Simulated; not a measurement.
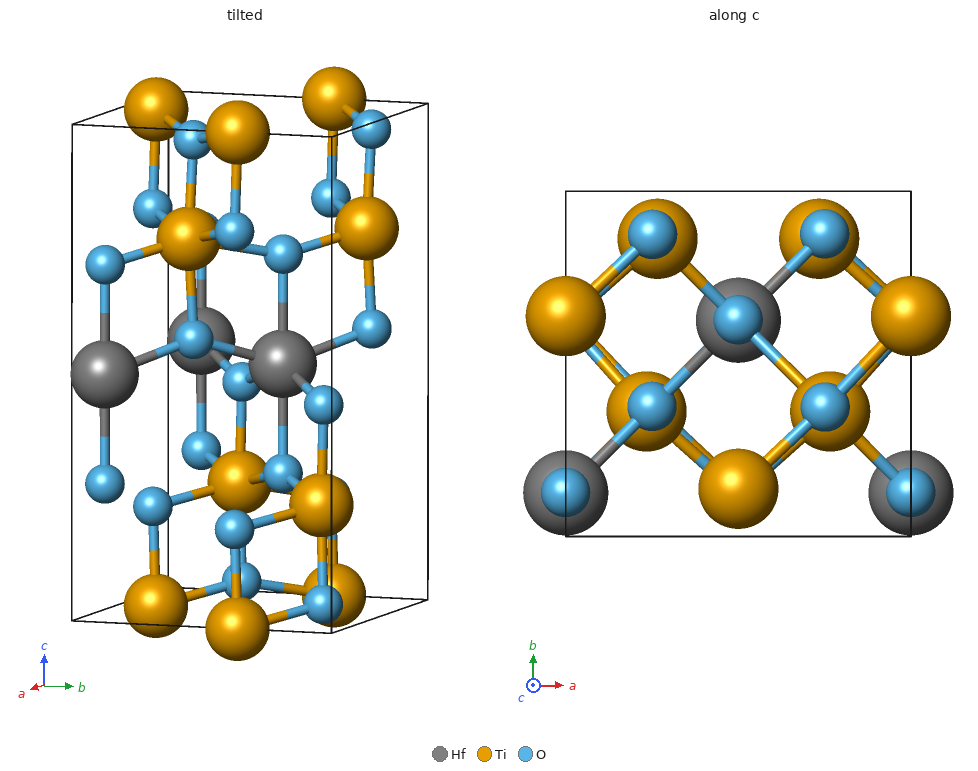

We look at a ball-and-stick model of the crystal slightly off an axis and along the c axis. The lines enclose the conventional unit cell; boundary atoms appear with their images.

HfTi₃O₈, space group C2 (No. 5), a = 5.476 Å, b = 5.477 Å, c = 9.896 Å, α = 90.00°, β = 90.09°, γ = 90.00°. Starting structure: a structure type filled with these elements by a generator (whether the compound takes this form wasn't checked). Earlier steps of the study, as a rule a relaxation of our own, may have changed the cell and positions, so they can lie some per cent off the listed ones. It was run through an electronic-structure code as a DFT input.

This one geometry was computed with an electronic-structure code (DFT, plane waves, PAW) at four levels of theory: r2SCAN, PBE+U (U_eff = 4.00 eV on Ti d), LDA and PBE.

Q: Which level gives the highest pressure at this volume, and what does that say about its equilibrium volume?

A: Highest: PBE+U (U_eff = 4.00 eV on Ti d) (2.1 GPa), which points to the largest equilibrium volume. Lowest, with the smallest volume: LDA (-11.0 GPa). Levels within 0.5 GPa of each other can't be told apart.

Q: How does the band gap change with the level of theory?

A: LDA: a gap of 2.15 eV, indirect; PBE: a gap of 2.24 eV, indirect; r2SCAN: a gap of 2.60 eV, indirect; PBE+U (U_eff = 4.00 eV on Ti d): a gap of 2.71 eV, indirect.

Q: Collect the results in a table.

A:
| level | cutoff (eV) | k-mesh of the run's cell | gap (eV) | pressure (GPa) |
| --- | --- | --- | --- | --- |
| r2SCAN | 500 | 8×8×4 | 2.60 | -4.6 |
| PBE+U (U_eff = 4.00 eV on Ti d) | 420 | 8×8×4 | 2.71 | 2.1 |
| LDA | 420 | 8×8×4 | 2.15 | -11.0 |
| PBE | 420 | 8×8×4 | 2.24 | 0.0 |

Gaps are taken on the k-mesh, the band path or extra points of each run.

Wall times with 12 atoms in the input: LDA single point, 3.3 min; PBE single point, 3.5 min; PBE+U single point, 3.7 min; r2SCAN single point, 5 min. They ran on 4 threads of Intel Xeon at 2.5 GHz (Skylake/Cascade Lake). Launch command: `dft run input.yaml --threads 4 --pin off --max-ram 8192MiB --backend cpu --events-out ev --progress --plain --runs-dir out`. This isn't a like-for-like benchmark. The hosts were shared, and the program was a development build.
